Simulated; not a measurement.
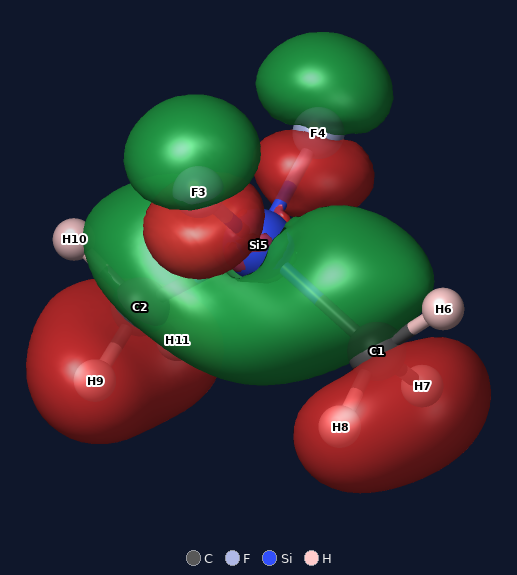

C2H6F2Si (SMILES C[Si](C)(F)F). The HOMO−1 at ±0.08 Å⁻³ᐟ² (green and red are the two phases), seen at a tilt.

Geometry: B3LYP/6-31G*.

Method: isolated molecule in a Gaussian basis; Kohn-Sham density functional theory, functional PBE0.

Input

```
crystal:
  periodic: [false, false, false]
  atoms:
    - {symbol: C, position_ang: [-0.694508, 0.788411, -0.393062]}
    - {symbol: C, position_ang: [0.778332, -1.532794, 1.125295]}
    - {symbol: F, position_ang: [0.013411, 0.906172, 2.348032]}
    - {symbol: F, position_ang: [-1.875463, -0.719526, 1.695072]}
    - {symbol: Si, position_ang: [-0.451735, -0.136007, 1.206037]}
    - {symbol: H, position_ang: [-1.428548, 1.592852, -0.274200]}
    - {symbol: H, position_ang: [-1.053599, 0.119319, -1.183521]}
    - {symbol: H, position_ang: [0.245219, 1.238053, -0.733930]}
    - {symbol: H, position_ang: [1.770641, -1.166806, 0.837487]}
    - {symbol: H, position_ang: [0.872113, -2.030259, 2.096790]}
    - {symbol: H, position_ang: [0.470992, -2.285470, 0.390124]}
basis:
  gaussian:
    orbitals: def2-TZVPD
hamiltonian:
  xc: {name: PBE0}
output: {forces: true, orbitals: {seedname: orbitals}}
```

Launched as:

```sh
dft run input.yaml --threads 1 --pin off --max-ram 2610MiB --events-out events.jsonl --progress --plain --runs-dir runs
```

What is the character of this orbital?

Answer. It lies mainly on Si5 (about 20 %), C1 (about 20 %), C2 (about 20 %), F3 (about 15 %) and F4 (about 15 %). Its energy is −10.74 eV.

The run behind this (11 atoms in its input) took 19 s of wall time on one thread of Arm Neoverse V1. The host was shared, and the program was a development build.
